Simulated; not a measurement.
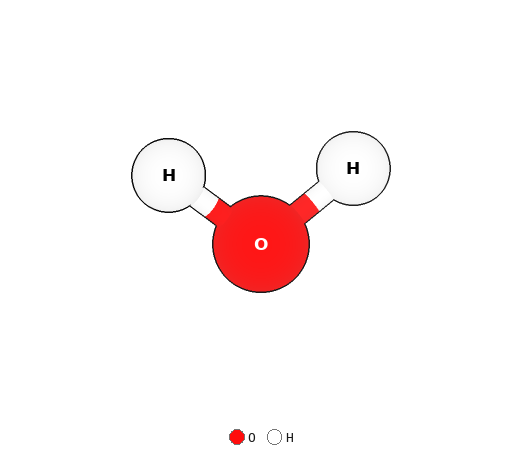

The picture shows a molecular structure as a ball-and-stick model.

The geometry was computed by an optimisation with PBE0-D4/def2-TZVP.

> Count the atoms of each element.

H₂O, 3 atoms: 2 hydrogen and 1 oxygen.

> How many bonds of each kind are drawn?

2 O–H. Sticks follow a distance rule.

> What is the point group of this geometry?

C2v.

Time and hardware: a run of the PBE0-D4/def2-TZVP relaxation behind this (3 atoms in its input) needed 0.6 s of wall time on 4 threads of Arm Neoverse V2. The host was shared with other jobs. The program was a development build.
